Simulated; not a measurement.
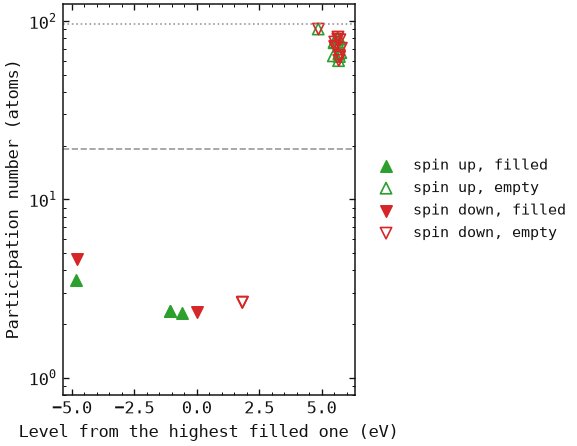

Levels near the gap of a 96-atom cell against the number of atoms over which each spreads (dotted: all atoms; dashed: a fifth of them). Host CaF₂ with As on a site of F.

The material is F₆₃AsCa₃₂ (defect cell), 96 atoms in the cell.

DFT, HSE06, PAW, plane waves, one k point, (0.25, 0.25, 0.25), 420 eV cutoff, Fermi-Dirac smearing of 0.01 eV.

Q: Which of these levels are localised (under the dashed line)?

A: 8 of the 30 levels shown spread over less than a fifth of the cell; the most localised are −1.07 eV (spin up, filled, over about 2 atoms, mostly As), −1.06 eV (spin up, filled, over about 2 atoms, mostly As), −0.61 eV (spin up, filled, over about 2 atoms, mostly As), 0.00 eV (spin down, filled, over about 2 atoms, mostly As), 1.82 eV (spin down, empty, over about 3 atoms, mostly As) and 1.83 eV (spin down, empty, over about 3 atoms, mostly As).

Q: What is the spin state?

A: The cell's moment is 2.0 μB.

Q: How far apart are the highest filled and the lowest empty level?

A: The lowest empty level lies 1.82 eV above the highest filled one.

One k point in a finite cell, so levels carry errors of tenths of an eV.

The HSE06 single point behind this (96 atoms in its input) took 2.3 min of wall time on one NVIDIA H100 GPU, with 4 threads of AMD EPYC 7R13. Launch command: `dft run in.yaml --threads 4 --pin off --max-ram 42750MiB --runs-dir r --events-out ev --progress --plain --backend cuda --devices 0, --max-vram 37GiB`. The host was shared with other jobs. The program was a development build.
